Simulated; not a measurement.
**HfInSi in the AlB2 type: lattice stability ahead of a resistivity run**

The plan: relax HfInSi in the AlB2 type, check its phonons, and, if the lattice is stable, compute its Eliashberg function and ρ(T).

Method: DFT PBEsol, scalar-relativistic, plane waves, PAW; PAW set soft_1.

The structure was built from a prototype and need not be the compound's stable phase.

### Step 1. The structure

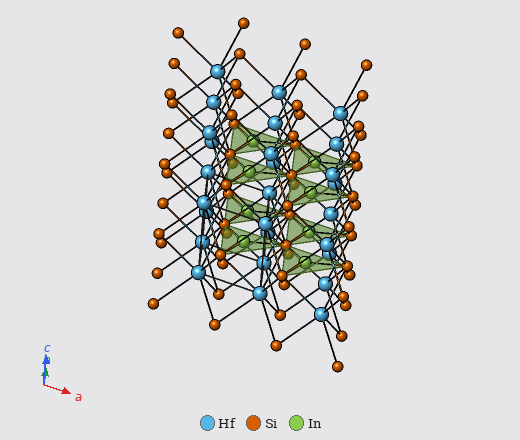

Start, viewed from a free direction; hafnium blue, silicon orange, indium green. 2×2×2 cells are drawn. Some periodic images of atoms are drawn too.

### Step 2. Relaxation

The structure is brought to rest under this functional.

input.yaml

```yaml
crystal:
  lattice:
    - [4.22431, 0.0, 0.0]
    - [-2.11216, 3.65836, 0.0]
    - [0.0, 0.0, 4.43553]
  atoms:
    - { symbol: Hf, position: [0.0, 0.0, 0.0] }
    - { symbol: Si, position: [0.33333333, 0.66666667, 0.5] }
    - { symbol: In, position: [0.66666667, 0.33333333, 0.5] }
kpoints:
  mp_grid: { grid: [9, 9, 8] }
hamiltonian:
  xc: pbesol
  pseudopotentials: { kind: paw, paw: { folder: soft_1 }, xc_functional: pbe }
scf:
  occupations: { method: gaussian, width: 0.1 }
output:
  forces: true
  stress: true
  eigenvalues: true
relax:
  adjacent_minimum: "off"
  f_tol: 0.005
  max_steps: 80
  cell: { stress_tol: 0.05 }
```

On the command line:

```bash
> dft run input.yaml --threads 4 --pin off --max-ram 12288MiB --backend cpu --events-out ev --progress --plain --runs-dir out
```

Numbers of over 12 decimals in the logs are rounded to 6 here.

The program printed:

```text
Engine: dft, x86_64-unknown-linux-gnu
Pseudopotentials: kind: paw
Pseudopotential: Hf, paw, valence charge 26, recommended cutoff 420 eV (normal), soft_1/Hf.paw
Pseudopotential: Si, paw, valence charge 4, recommended cutoff 420 eV (normal), soft_1/Si.paw
Pseudopotential: In, paw, valence charge 13, recommended cutoff 420 eV (normal), soft_1/In.paw
Functional definition: PBEsol
  exchange = pbesol_x
  correlation = pbesol_c
Crystal: 3 atoms, lattice volume = 68.547 Å³
Basis set: ecut = 420 eV, 1329 PW (Γ), exchange–correlation on 60×60×60 points (8 copies of the dense FFT grid, shifted against one another)
Bands: 26, of which v1, the nominal top of the filled ones, is band 22 counted from 1 (21 counted from 0)
Symmetry: 12 space group operations
Space group: P-6m2 (ITA 187), of the structure as read, at distance tolerance 4.1e-5 Å
k-points: 60 of 648 (time reversal used)
Non-local potential: Hf, projectors of the file, l = 0: 3, l = 1: 2, l = 2: 2, l = 3: 3
Non-local potential: Si, projectors of the file, l = 0: 2, l = 1: 2, l = 2: 1
Non-local potential: In, projectors of the file, l = 0: 2, l = 1: 2, l = 2: 2, l = 3: 1
PAW form: soft (Blöchl's): semilocal exchange-correlation on the pseudo side does not see the compensation charge
PAW frozen core: Hf, regenerated for the run's functional, and the local potential with it (the file was generated under x = pbe(κ = 0.804, μ = 0.219515), c = pbe(β = 0.066725))
PAW frozen core: Si, regenerated for the run's functional, and the local potential with it (the file was generated under x = pbe(κ = 0.804, μ = 0.219515), c = pbe(β = 0.066725))
PAW frozen core: In, regenerated for the run's functional, and the local potential with it (the file was generated under x = pbe(κ = 0.804, μ = 0.219515), c = pbe(β = 0.066725))
PAW one-centre angular grid: Hf, 590 points (default); XC on 64 Gauss nodes
PAW one-centre angular grid: Si, 110 points (default); XC on 64 Gauss nodes
PAW one-centre angular grid: In, 590 points (default); XC on 64 Gauss nodes
Initial density: superposition of atomic densities (chi_scale 0.1, normalization cell, long waves kept (reshape's long-wave potential 0.00 eV rms))
Initial wavefunctions: pseudopotential atomic-orbital guess
Functional: x = pbesol(κ = 0.804, μ = 0.123457), c = pbesol(β = 0.046)
SCF iter   1: F=—  HF=-21744.469004 eV  |F-HF|=—  |Δ(HF+E_count)|=         —  Δρ=3.53e-2  dr2=1.09e0  ethr=3.10e-3  ⟨swp⟩=6.0  Hψ=6518  notcnv=0
preconditioner: auto → Kerker (q_TF=auto, 2.524 Å⁻¹)  [metal: Δε(μ)=0.011 eV  Ē_g=12.079 eV  σ=0.100 eV  W_gap=0.06  n_scr=20 (ndim 8)  ℏωp=26.5 eV  f_vac=0.000  D(μ)=3.49/eV (n_scr^D=28)]
SCF iter   2: F=—  HF=-21744.136691 eV  |F-HF|=—  |Δ(HF+E_count)|=   3.32e-1  Δρ=1.89e-2  dr2=2.72e-1  ethr=2.54e-3  ⟨swp⟩=2.0  Hψ=3348  notcnv=0  defer=6
SCF iter   3: F=—  HF=-21744.081536 eV  |F-HF|=—  |Δ(HF+E_count)|=   5.52e-2  Δρ=6.63e-3  dr2=3.04e-2  ethr=6.32e-4  ⟨swp⟩=2.0  Hψ=2860  notcnv=0  defer=6
SCF iter   4: F=—  HF=-21744.077891 eV  |F-HF|=—  |Δ(HF+E_count)|=   3.64e-3  Δρ=2.52e-3  dr2=4.68e-3  ethr=7.07e-5  ⟨swp⟩=2.0  Hψ=2864  notcnv=0  defer=6
SCF iter   5: F=—  HF=-21744.073049 eV  |F-HF|=—  |Δ(HF+E_count)|=   4.84e-3  Δρ=7.47e-4  dr2=4.51e-4  ethr=1.09e-5  ⟨swp⟩=2.0  Hψ=2858  notcnv=0  defer=6
SCF iter   6: F=—  HF=-21744.073010 eV  |F-HF|=—  |Δ(HF+E_count)|=   3.92e-5  Δρ=1.67e-4  dr2=3.06e-5  ethr=1.05e-6  ⟨swp⟩=2.0  Hψ=2855  notcnv=0  defer=6
SCF iter   7: F=—  HF=-21744.072987 eV  |F-HF|=—  |Δ(HF+E_count)|=   2.28e-5  Δρ=3.50e-5  dr2=1.41e-6  ethr=7.11e-8  ⟨swp⟩=2.0  Hψ=2858  notcnv=0  defer=6
SCF iter   8: F=—  HF=-21744.072987 eV  |F-HF|=—  |Δ(HF+E_count)|=   2.01e-7  Δρ=1.85e-5  dr2=3.89e-7  ethr=3.28e-9  ⟨swp⟩=2.0  Hψ=2816  notcnv=0  defer=6
SCF iter   9: F=-21744.072987 eV  HF=-21744.072987 eV  |F-HF|=2.82e-9  |Δ(HF+E_count)|=   1.27e-7  Δρ=3.97e-6  dr2=1.60e-8  ethr=2.33e-10  ⟨swp⟩=3.6  Hψ=6931  notcnv=0
SCF 1 converged in 9 iterations: F = -21744.072987 eV  dr2 = 1.60e-8
  greatest PAW one-centre occupation: 0.998 electrons in one spin orbital (limit 2), on the Hf atom at site 0 (counted from 0), in its partial waves of l = 3
relax step   1: F+E_penalty+E_count = -21744.07298682 eV  Δ(F+E_penalty+E_count) = +0.000e0 eV  max|allowed force component| = 4.780e-17 eV/Å  Δτ_max = 0.0000 Å  P = -6.388 GPa  Ω = 68.547 Å³  (9 SCF iters, dr2 threshold 1.00e-7 eV, accepted)
Crystal: 3 atoms, lattice volume = 65.329 Å³
Basis set: ecut = 420 eV, 1233 PW (Γ), exchange–correlation on 60×60×60 points (8 copies of the dense FFT grid, shifted against one another)
Initial density: handed on by an earlier stage of this run
Initial wavefunctions: those handed on with the density
iter 1 solved again at ethr=3.75e-5 eV; its pass at ethr=3.10e-3 eV (dr2=1.61e-2 eV) is discarded
SCF iter   1: F=—  HF=-21744.448132 eV  |F-HF|=—  |Δ(HF+E_count)|=         —  Δρ=3.49e-3  dr2=1.64e-2  ethr=3.75e-5  ⟨swp⟩=2.0  Hψ=10122  notcnv=0
preconditioner: auto → Kerker (q_TF=auto, 2.545 Å⁻¹)  [metal: Δε(μ)=0.014 eV  Ē_g=12.563 eV  σ=0.100 eV  W_gap=0.08  n_scr=20 (ndim 8)  ℏωp=27.2 eV  f_vac=0.000  D(μ)=2.75/eV (n_scr^D=20)]
SCF iter   2: F=—  HF=-21744.444853 eV  |F-HF|=—  |Δ(HF+E_count)|=   3.28e-3  Δρ=2.05e-3  dr2=5.65e-3  ethr=3.75e-5  ⟨swp⟩=2.0  Hψ=1666  notcnv=0
SCF iter   3: F=—  HF=-21744.443376 eV  |F-HF|=—  |Δ(HF+E_count)|=   1.48e-3  Δρ=4.45e-4  dr2=2.91e-4  ethr=1.31e-5  ⟨swp⟩=2.0  Hψ=2362  notcnv=0
SCF iter   4: F=—  HF=-21744.443304 eV  |F-HF|=—  |Δ(HF+E_count)|=   7.17e-5  Δρ=3.83e-4  dr2=1.57e-4  ethr=6.78e-7  ⟨swp⟩=3.0  Hψ=3218  notcnv=0
SCF iter   5: F=—  HF=-21744.443213 eV  |F-HF|=—  |Δ(HF+E_count)|=   9.11e-5  Δρ=1.14e-4  dr2=1.60e-5  ethr=3.66e-7  ⟨swp⟩=2.0  Hψ=2824  notcnv=0
SCF iter   6: F=—  HF=-21744.443210 eV  |F-HF|=—  |Δ(HF+E_count)|=   2.97e-6  Δρ=6.00e-5  dr2=3.34e-6  ethr=3.72e-8  ⟨swp⟩=2.0  Hψ=2858  notcnv=0
SCF iter   7: F=-21744.443209 eV  HF=-21744.443209 eV  |F-HF|=2.12e-7  |Δ(HF+E_count)|=   1.20e-6  Δρ=1.59e-5  dr2=1.71e-7  ethr=6.98e-10  ⟨swp⟩=6.5  Hψ=10174  notcnv=0
SCF 2 converged in 7 iterations: F = -21744.443209 eV  dr2 = 1.71e-7
relax step   2: F+E_penalty+E_count = -21744.44320851 eV  Δ(F+E_penalty+E_count) = -3.702e-1 eV  max|allowed force component| = 1.079e-16 eV/Å  Δτ_max = 0.0000 Å  P = -4.997 GPa  Ω = 65.329 Å³  energy of the carried Pulay correction = +3.866e-4 eV  (7 SCF iters, dr2 threshold 3.00e-7 eV, accepted)
Crystal: 3 atoms, lattice volume = 62.572 Å³
Basis set: ecut = 420 eV, 1207 PW (Γ), exchange–correlation on 60×60×60 points (8 copies of the dense FFT grid, shifted against one another)
[...]
relax step   6: F+E_penalty+E_count = -21745.27418658 eV  Δ(F+E_penalty+E_count) = -6.941e-2 eV  max|allowed force component| = 3.238e-17 eV/Å  Δτ_max = 0.0000 Å  P = +0.278 GPa  Ω = 57.381 Å³  energy of the carried Pulay correction = +1.449e-3 eV  (7 SCF iters, dr2 threshold 3.00e-7 eV, accepted)
relax step   7: F+E_penalty+E_count = -21745.47634348 eV  Δ(F+E_penalty+E_count) = -2.022e-1 eV  max|allowed force component| = 1.018e-16 eV/Å  Δτ_max = 0.0000 Å  P = +0.733 GPa  Ω = 56.187 Å³  energy of the carried Pulay correction = +1.628e-3 eV  (8 SCF iters, dr2 threshold 3.00e-7 eV, accepted)
relax step   8: F+E_penalty+E_count = -21745.67337776 eV  Δ(F+E_penalty+E_count) = -1.970e-1 eV  max|allowed force component| = 1.573e-16 eV/Å  Δτ_max = 0.0000 Å  P = +2.935 GPa  Ω = 54.622 Å³  energy of the carried Pulay correction = +1.861e-3 eV  (7 SCF iters, dr2 threshold 3.00e-7 eV, accepted)
relax step   9: F+E_penalty+E_count = -21745.66469474 eV  Δ(F+E_penalty+E_count) = +8.683e-3 eV  max|allowed force component| = 5.551e-17 eV/Å  Δτ_max = 0.0000 Å  P = -2.106 GPa  Ω = 57.304 Å³  energy of the carried Pulay correction = +1.512e-3 eV  (8 SCF iters, dr2 threshold 3.00e-7 eV, rejected (line search))
relax step  10: F+E_penalty+E_count = -21745.71193717 eV  Δ(F+E_penalty+E_count) = -3.856e-2 eV  max|allowed force component| = 2.714e-16 eV/Å  Δτ_max = 0.0000 Å  P = -0.835 GPa  Ω = 56.465 Å³  energy of the carried Pulay correction = +1.615e-3 eV  (9 SCF iters, accepted)
relax step  11: F+E_penalty+E_count = -21745.71407455 eV  Δ(F+E_penalty+E_count) = -2.137e-3 eV  max|allowed force component| = 5.243e-17 eV/Å  Δτ_max = 0.0000 Å  P = -0.027 GPa  Ω = 56.052 Å³  energy of the carried Pulay correction = +1.672e-3 eV  (6 SCF iters, dr2 threshold 3.00e-7 eV, accepted)
relax step  12: F+E_penalty+E_count = -21745.71583016 eV  Δ(F+E_penalty+E_count) = -1.756e-3 eV  max|allowed force component| = 3.084e-17 eV/Å  Δτ_max = 0.0000 Å  P = +0.045 GPa  Ω = 56.052 Å³  stress off target by 8.64e-2 GPa  SCF on the basis re-selected at this cell (its energy is not comparable with the rows above)  (6 SCF iters)
relax step  13: F+E_penalty+E_count = -21745.71584020 eV  Δ(F+E_penalty+E_count) = -1.004e-5 eV  max|allowed force component| = 1.727e-16 eV/Å  Δτ_max = 0.0000 Å  P = +0.001 GPa  Ω = 56.077 Å³  energy of the carried Pulay correction = -3.702e-6 eV  (6 SCF iters, dr2 threshold 1.87e-8 eV, accepted)
iter 1 solved again at ethr=4.01e-8 eV; its pass at ethr=3.10e-3 eV (dr2=1.72e-5 eV) is discarded
SCF iter   1: F=—  HF=-21745.715854 eV  |F-HF|=—  |Δ(HF+E_count)|=         —  Δρ=9.37e-7  dr2=1.28e-10  ethr=4.01e-8  ⟨swp⟩=3.4  Hψ=11427  notcnv=0
eigensolver tolerance schedule: the retry pair's looser diagonalisation over-reported the residual by 135009.93 of it (diagonalisation noise at an unbounded share of the residual, at the tolerance the schedule requests for it); recorded, not acted on — ethr = c·dr2/N_el stays at c = 1.0e-1
SCF iter   2: F=—  HF=-21745.715844 eV  |F-HF|=—  |Δ(HF+E_count)|=   9.44e-6  Δρ=5.17e-7  dr2=7.28e-11  ethr=1.00e-12  ⟨swp⟩=3.7  Hψ=4414  notcnv=0
iter 3 did not close the SCF: its close was put off for the readings that it lacked (scf_convergence_deferred on its scf_iter line)
SCF iter   3: F=-21745.715844 eV  HF=-21745.715844 eV  |F-HF|=7.28e-12  |Δ(HF+E_count)|=  3.64e-12  Δρ=2.36e-7  dr2=7.19e-12  ethr=1.00e-12  ⟨swp⟩=1.0  Hψ=1560  notcnv=0
iter 4 did not close the SCF: its close was put off for the readings that it lacked (scf_convergence_deferred on its scf_iter line)
SCF iter   4: F=-21745.715844 eV  HF=-21745.715844 eV  |F-HF|=3.64e-12  |Δ(HF+E_count)|=  7.28e-12  Δρ=7.39e-8  dr2=1.39e-12  ethr=1.00e-12  ⟨swp⟩=1.0  Hψ=1560  notcnv=0
iter 5 did not close the SCF: its close was put off for the readings that it lacked (scf_convergence_deferred on its scf_iter line)
SCF iter   5: F=-21745.715844 eV  HF=-21745.715844 eV  |F-HF|=7.28e-12  |Δ(HF+E_count)|=  3.64e-12  Δρ=1.95e-8  dr2=7.38e-14  ethr=1.00e-12  ⟨swp⟩=1.0  Hψ=1560  notcnv=0
iter 6 did not close the SCF: its close was put off for the readings that it lacked (scf_convergence_deferred on its scf_iter line)
SCF iter   6: F=-21745.715844 eV  HF=-21745.715844 eV  |F-HF|=1.09e-11  |Δ(HF+E_count)|=  1.09e-11  Δρ=1.19e-8  dr2=3.65e-14  ethr=1.00e-12  ⟨swp⟩=1.0  Hψ=1560  notcnv=0
SCF iter   7: F=-21745.715844 eV  HF=-21745.715844 eV  |F-HF|=3.64e-12  |Δ(HF+E_count)|=  1.09e-11  Δρ=4.80e-9  dr2=4.57e-15  ethr=1.00e-12  ⟨swp⟩=3.3  Hψ=5808  notcnv=0
SCF 14 converged in 7 iterations: F = -21745.715844 eV  dr2 = 4.57e-15
relax step  14: F+E_penalty+E_count = -21745.71584420 eV  Δ(F+E_penalty+E_count) = -3.999e-6 eV  max|allowed force component| = 8.943e-17 eV/Å  Δτ_max = 0.0000 Å  P = +0.001 GPa  Ω = 56.077 Å³  stress off target by 3.77e-3 GPa  SCF on the basis re-selected at this cell (its energy is not comparable with the rows above)  (7 SCF iters)
basis re-selected at this cell: Δ(F+E_penalty+E_count) = -3.999e-6 eV, ΔP = +0.000 GPa vs the last step (what re-selecting the basis moved, of the pressure what is left beyond the Pulay correction that the steps carried, after the strain that the cell walked since its last selection, with what the two solves' SCF thresholds leave and, on support functions, any second-order correction that the steps lacked; it is no m [...]
SCF converged after 7 iterations
Free energy (F): -21745.715844 eV
Harris-Foulkes:  -21745.715844 eV  (|F-HF|=3.64e-12)
Internal energy: -21745.701158 eV  (E = F + TS)
E sigma→0 (E₀):  -21745.708501 eV
Entropy (-TS):   -0.014687 eV (-4.896 meV/atom)
Fermi energy:    15.173817 eV
--- Per-component energies (eV) ---
  E_band       = -20.106704
  E_kinetic    = 672.643862
  E_local      = -8469.991000  (includes V_loc(G=0)·N_el)
  E_nonlocal   = 414.180252
  E_hartree    = 4047.603312
  E_xc         = -464.389401
  E_vxc        = -395.069638  (∫ρ·V_xc dr)
  E_paw        = -12209.793743  (= ΣΔE_a)
  E_vpaw       = -337.077091  (= ΣTr[D̂ρ^β])
  E_aug_tail   = 0.000289  (compensation charges beyond the density's cutoff)
  E_ewald      = -5737.473249
  E_core_change = 1.518520  (= ΣΔE_core)
  E_smearing   = -0.014687  (= −TS)
  E_closure    = 0.000000  (closes the sum)
  Σ components = -21745.715844   (vs F -21745.715844, Δ=0.00e0)
--- Forces (eV/Å), atoms counted from 1 ---
  atom   1  Hf    -0.00000000    -0.00000000     0.00000000
  atom   2  Si     0.00000000    -0.00000000     0.00000000
  atom   3  In    -0.00000000     0.00000000     0.00000000
  max |Σ_I F_I| component: 4.63e-17 eV/Å
--- Stress (GPa, compression-positive) ---
       -0.001005       0.000000       0.000000
       -0.000000      -0.001005       0.000000
        0.000000       0.000000       0.003767
  P = ⅓ Tr σ = 0.0006 GPa (0.006 kbar)
--- Band table (eV; the first three rows and the last of 60) ---
  k-point 0: bands = [... 18 lower, 11.0355, 11.3961, 13.2426, 15.4570, 15.4570, 19.2998, 19.2998, 20.2420]
  k-point 1: bands = [... 18 lower, 11.3305, 11.6839, 13.8016, 15.1031, 15.1031, 17.7861, 19.4392, 19.4392]
  k-point 2: bands = [... 18 lower, 12.1799, 12.4989, 13.5900, 14.2963, 14.2963, 16.8807, 19.1035, 19.1035]
  k-point 59: bands = [... 18 lower, 11.2293, 12.1807, 12.7825, 14.9912, 15.9897, 17.0813, 17.5127, 17.8966]
--- Relaxed structure (12 steps of the walk, 11 accepted, 2 SCFs on fresh bases) ---
  F+E_penalty+E_count = -21745.71584420 eV   max|allowed force component| = 8.943e-17 eV/Å   (the final SCF, on the basis selected at the relaxed cell)
  cell:  # Å, volume = 56.0766 Å³
    - [4.737296, 3.2373085133121907e-6, 0.0]
    - [-2.368651, 4.102617, 0.0]
    - [0.0, 0.0, 2.885296]
  atoms:
    - { symbol: Hf, position: [0, 0, 0.0] }
    - { symbol: Si, position: [0.333333, 0.666667, 0.5] }
    - { symbol: In, position: [0.666667, 0.333333, 0.5] }
```

Elapsed: 16 s, on 4 threads of AMD EPYC 9B45 (Zen 5), shared host; peak memory 0.55 GiB.

The steps of the relaxation:

```tsv
step	energy less that of the first step (eV)	largest force component (eV/Å)	pressure (GPa)	volume (Å³)
1	0.0000	0.0000	-6.39	68.55
2	-0.3702	0.0000	-5.00	65.33
3	-0.7036	0.0000	-3.45	62.57
4	-0.9686	0.0000	-1.85	60.23
5	-1.1318	0.0000	0.18	58.08
6	-1.2012	0.0000	0.28	57.38
7	-1.4034	0.0000	0.73	56.19
8	-1.6004	0.0000	2.93	54.62
9	-1.5917	0.0000	-2.11	57.30
10	-1.6390	0.0000	-0.83	56.46
11	-1.6411	0.0000	-0.03	56.05
12*	-1.6428	0.0000	0.05	56.05
13	-1.6429	0.0000	0.00	56.08
14*	-1.6429	0.0000	0.00	56.08
```

Relaxation steps marked * repeat the geometry before them on a plane-wave basis chosen anew for their cell, so energy and pressure can jump there. Relaxation step 9 was tried and not accepted.

The run keeps the 12 symmetry operations that it works with, so distortions that break them were not tested.

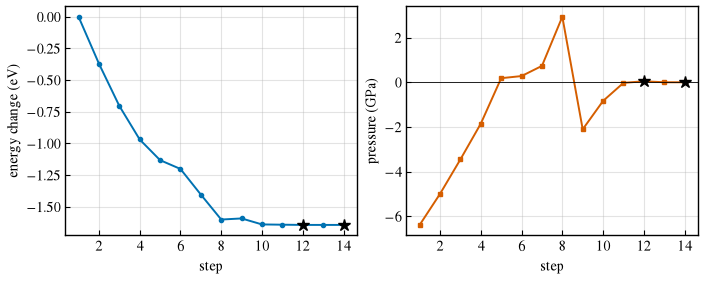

Energy and pressure along the relaxation. Stars mark steps on a basis chosen anew.

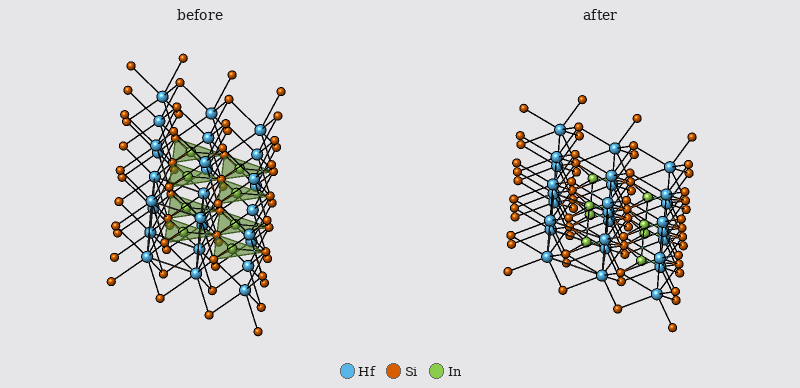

The structure before and after the relaxation, drawn at the same scale.

```tsv
cell as run	before	after	change
a (Å)	4.224	4.737	+12.1 %
b (Å)	4.224	4.737	+12.1 %
c (Å)	4.436	2.885	-35.0 %
volume (Å³/atom)	22.85	18.69	-18.2 %
```

Final coordinates:

```
Hf Si In
1.0
     4.73730    0.00000    0.00000
    -2.36865    4.10262    0.00000
     0.00000    0.00000    2.88530
Hf Si In
1 1 1
Cartesian
  0.0000 0.0000 0.0000
  0.0000 2.7351 1.4426
  2.3686 1.3675 1.4426
```

Numbers from this step:

```yaml
pressure: 5.86e-4 GPa
volume_per_atom: 18.69 Å³/atom
metallic_on_mesh: yes
gap_on_the_k_mesh: 0 eV
```

The largest force is now zero by symmetry and the largest stress component 0.0038 GPa.

### Step 3. Relaxing cell and atoms

The relaxation is repeated from the new cell as a check.

input.yaml, the sections that differ from step 2:

```yaml
crystal:
  lattice:
    - [4.7372958428, 3.2373e-06, 0.0]
    - [-2.368650725, 4.1026169264, 0.0]
    - [0.0, 0.0, 2.8852957148]
  atoms:
    - { symbol: Hf, position: [0.0, 0.0, 0.0] }
    - { symbol: Si, position: [0.3333333333, 0.6666666667, 0.5] }
    - { symbol: In, position: [0.6666666667, 0.3333333333, 0.5] }
kpoints:
  mp_grid: { grid: [9, 9, 10] }
# hamiltonian, scf, output, relax: as in step 2
```

The program printed:

```text
[the first part of the log is left out]
  E_paw        = -12209.854893  (= ΣΔE_a)
  E_vpaw       = -337.177502  (= ΣTr[D̂ρ^β])
  E_aug_tail   = 0.000287  (compensation charges beyond the density's cutoff)
  E_ewald      = -5732.563918
  E_core_change = 1.518520  (= ΣΔE_core)
  E_smearing   = -0.016414  (= −TS)
  E_closure    = 0.000000  (closes the sum)
  Σ components = -21745.697935   (vs F -21745.697935, Δ=0.00e0)
[...]
--- Stress (GPa, compression-positive) ---
       -0.002658      -0.000000       0.000000
       -0.000000      -0.002658       0.000000
        0.000000       0.000000      -0.016788
  P = ⅓ Tr σ = -0.0074 GPa (-0.074 kbar)
--- Band table (eV; the first three rows and the last of 72) ---
[...]
--- Relaxed structure (4 steps of the walk, 4 accepted, 1 SCFs on fresh bases) ---
[...]
cell:  # Å, volume = 55.9432 Å³
    - [4.755604, 3.2498203451149604e-6, 0.0]
    - [-2.377805, 4.118472, 0.0]
    - [0.0, 0.0, 2.856308]
  atoms:
    - { symbol: Hf, position: [0, 0, 0.0] }
    - { symbol: Si, position: [0.333333, 0.666667, 0.500000] }
    - { symbol: In, position: [0.666667, 0.333333, 0.500000] }
```

Run time: 5 s. Hardware: 4 threads; peak memory 0.54 GiB; 18 s of CPU time.

Relaxation path:

```tsv
step	energy less that of the first step (eV)	largest force component (eV/Å)	pressure (GPa)	volume (Å³)
1	0.0000	0.0000	-0.33	56.08
2	-0.0020	0.0000	0.57	55.63
3	-0.0024	0.0000	-0.19	56.05
4	-0.0025	0.0000	-0.01	55.94
5	-0.0025	0.0000	-0.01	55.94
```

The log counts 1 steps on a newly chosen plane-wave basis, not all of them marked here; energy and pressure can jump at such steps.

```tsv
conventional cell, symmetrised	before	after	change
a (Å)	4.737	4.756	+0.4 %
b (Å)	4.737	4.756	+0.4 %
c (Å)	2.885	2.856	-1.0 %
volume (Å³/atom)	18.69	18.65	-0.2 %
```

The relaxed structure:

```xyz
3
Lattice="4.7556 0.0000 0.0000 -2.3778 4.1185 0.0000 0.0000 0.0000 2.8563" Properties=species:S:1:pos:R:3 pbc="T T T"
Hf    0.0000    0.0000    0.0000
Si    0.0000    2.7456    1.4282
In    2.3778    1.3728    1.4282
```

This step gave:

| Property | Result |
| --- | --- |
| pressure | -0.007368 GPa |
| volume per atom | 18.65 Å³/atom |

The largest force is now zero by symmetry and the largest stress component 0.017 GPa.

(Part 1 of 2 ends here.)

[Logs are printed without paths, hosts, clocks, repeated set-up lines and the standing remarks that a program may print on its own settings, such as how far it seeks lower states.]

[Hosts, paths, dates, database ids (printed as entryN), source tags and the programs' standing remarks are cut or masked in the printed files.]
